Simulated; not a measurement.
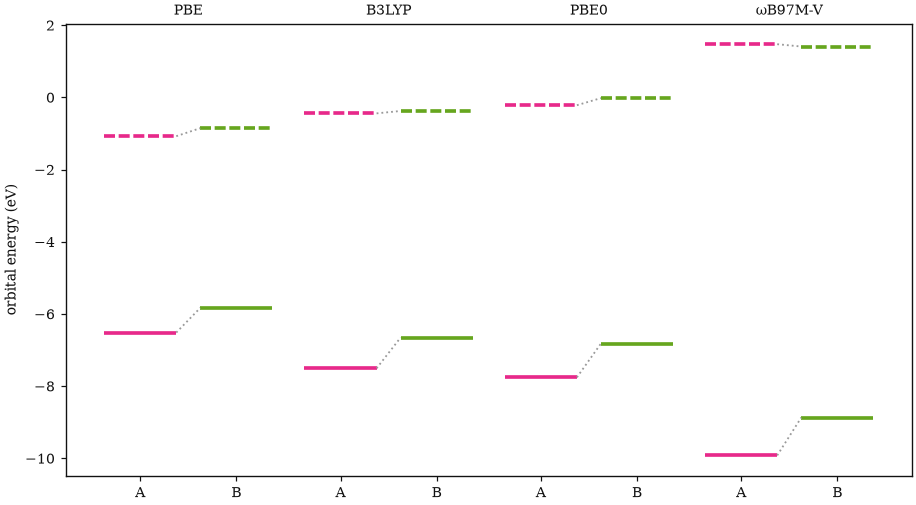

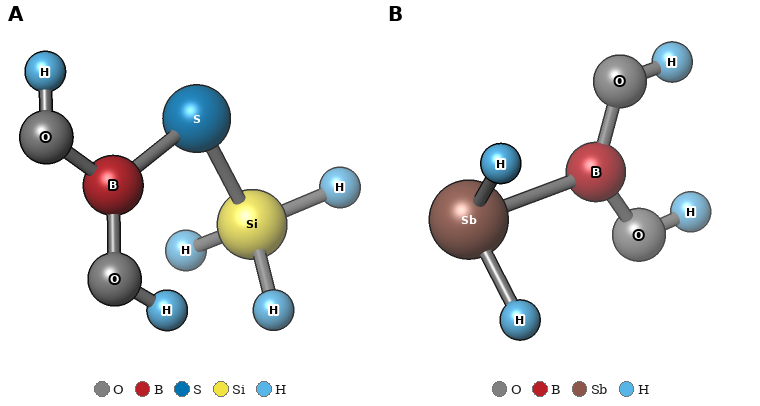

One change: A, BSiH₅SO₂ (SMILES OB(O)S[SiH3]), becomes B, BSbH₄O₂ (SMILES O[B](O)[SbH2]). SiH₃S (bound through S) on B is replaced by SbH₂. HOMO (solid) and LUMO (dashed) computed in def2-TZVPP at PBE0-D4/def2-TZVP geometries, both minima by their frequencies, gas phase. Empty levels above zero depend strongly on the basis.

> What does the change do to HOMO and LUMO?

PBE: the HOMO rises by 0.69 eV, the LUMO rises by 0.22 eV, and the separation goes from 5.44 to 4.98 eV. B3LYP: the HOMO rises by 0.85 eV, the LUMO rises by 0.07 eV, and the separation goes from 7.06 to 6.28 eV. PBE0: the HOMO rises by 0.94 eV, the LUMO rises by 0.20 eV, and the separation goes from 7.54 to 6.80 eV. ωB97M-V: the HOMO rises by 1.05 eV, the LUMO falls by 0.06 eV, and the separation goes from 11.39 to 10.28 eV.

> Do the functionals agree on the effect?

Not on every direction; the HOMO shift lies between 0.69 and 1.05 eV and the LUMO shift between −0.06 and 0.22 eV, while the separations themselves differ by up to 6.0 eV between functionals.

Caveats: core potentials past krypton; spin-orbit coupling is left out, and with Sb it can shift these values; one conformer of each flexible molecule.
